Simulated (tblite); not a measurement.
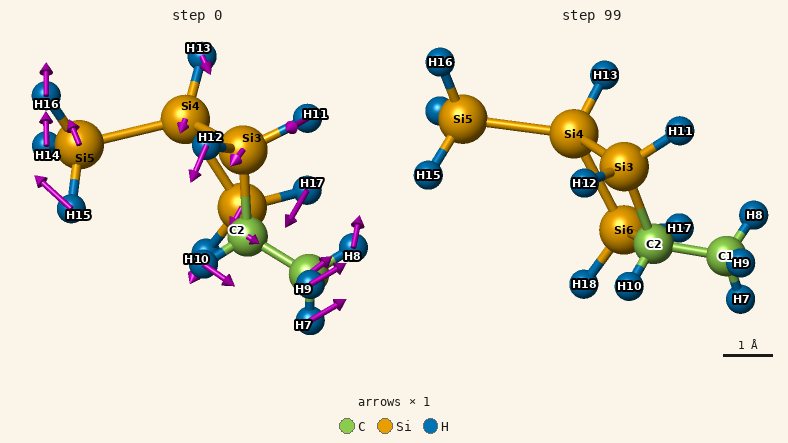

The structure of C2H12Si4 before (left) and after (right) a relaxation, at one scale. The purple arrows give the displacements, at their true length.

A ball-and-stick model, seen from a free direction.

The calculation used GFN2-xTB geometry optimisation, gas phase (tblite). 

> Summarise the run.

Over 99 geometry steps the energy falls by 0.500 eV. The atom that moves furthest after the best rigid fit is H15 (1.08 Å). Largest moves by element: H 1.08 Å, C 0.63 Å, Si 0.62 Å. Among the contacts that change: Si4–Si6 2.263 → 2.354 Å, Si3–Si4 2.272 → 2.354 Å, Si4–Si5 2.261 → 2.312 Å, C2–Si3 1.912 → 1.940 Å. Bond angles that change, for instance: Si5–Si4–H13 118.4° → 107.0°, Si3–Si4–Si5 110.5° → 121.6°, Si3–C2–Si6 92.7° → 103.2°. Among other motions, torsion angles change about Si4–Si6 by about 30°, Si3–Si4 by about 30°, C2–Si6 by about 25°. Cost: 1.8 s on 1 thread of Intel(R) Xeon(R) Processor @ 2.70GHz, with other jobs on the host.
